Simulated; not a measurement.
## Single-point calculation of AlClF

The run: single-point calculation of AlClF, multiplicity 2. Method and program: wB97M-V/def2-TZVPP, UKS.

The geometry was optimised with r2SCAN/def2-SVP.

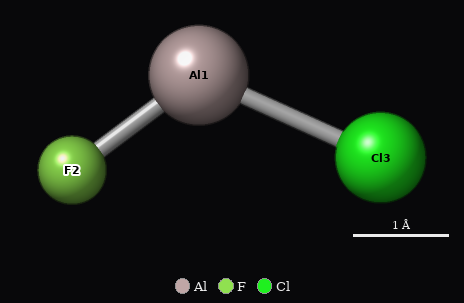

*The structure (ball-and-stick view, seen on its broad side; atoms are numbered from 1 in the order of the input). Sticks mark near contacts.*

**Input file**
```yaml
crystal:
  periodic: [false, false, false]
  atoms:
    - {symbol: Al, position_ang: [0.094345, -0.079242, 0.058180]}
    - {symbol: F, position_ang: [0.260832, -1.680480, -0.371277]}
    - {symbol: Cl, position_ang: [-1.292877, 1.107722, -1.002003]}
basis:
  gaussian: {orbitals: def2-TZVPP}
magnetization: {spin_polarized: true, initial_magnetization: 1}
hamiltonian: {xc: {name: wB97M-V}}
```

Machine: 1 thread of Arm Neoverse V2, 112 GiB of memory available, shared host.

Launch command:
```bash
dft run job.yaml --threads 1 --pin off --max-ram 3480MiB --events-out events.jsonl --progress --plain --runs-dir runs
```

**The program's output**
```
Functional definition: wB97M-V
  name "wB97M-V"
  parameter omega = 0.3/bohr
  parameter cx = 0.15
  parameter cx01 = 1.007
  parameter cx10 = 0.259
  parameter css00 = 0.443
  parameter css04 = -1.437
  parameter css10 = -4.535
  parameter css20 = -3.390
  parameter css43 = 4.278
  parameter cos00 = 1.000
  parameter cos10 = 1.358
  parameter cos20 = 2.924
  parameter cos21 = -8.812
  parameter cos60 = -1.390
  parameter cos61 = 9.142
  parameter b = 6.0
  parameter c = 0.01
  gx(w, u) = 1 - cx + cx01*u + cx10*w
  gss(w, u) = css00 + css04*u^4 + css10*w + css20*w^2 + css43*w^4*u^3
  gos(w, u) = cos00 + cos10*w + (cos20 + cos21*u)*w^2 + (cos60 + cos61*u)*w^6
  exchange = spin_sum(e_x_unif_sr(omega)*gx(b97_w, b97_u_x)) + cx*exact_x_sr(omega) + exact_x_lr(omega)
  correlation = spin_sum(e_c_pw_mod_same_spin*gss(b97_w, b97_u_same))
      + integral(e_c_pw_mod_opposite_spin*gos(b97_w_opposite, b97_u_opposite)) + vv10(b, c)
738 factors; their error is unknown
129 factors; integrals over basis functions are off by at most 4.6e-5 eV
mean field evaluation 1: about -21836.6018 eV, gradient 2.7e1 eV
mean field evaluation 2: about -21835.6481 eV, gradient 3.7e1 eV
mean field evaluation 4: about -21839.3554 eV, gradient 1.2e0 eV
mean field evaluation 8: about -21839.3745 eV, gradient 3.3e-2 eV
mean field evaluation 16: about -21839.4013 eV, gradient 1.0e-4 eV
mean field -21839.40133437 eV, -802.5831957601 hartree, gradient 3.2e-5 eV, S^2 0.750987; 0 other end points of the search recorded, 0 dependent functions left out
reference -21839.40137082 eV, -802.5831970996 hartree; 20, 19 occupied and 95, 96 virtual orbitals, 738 factors
Total energy: -21839.40137082 eV, -802.5831970996 hartree
```

**Results in brief**

```tsv
quantity	value
outcome	converged
total energy	−802.583197 hartree
basis functions	115
⟨S²⟩	0.751
SCF solution under orbital rotations	stable
wall time	12 s
peak memory	0.34 GiB
```
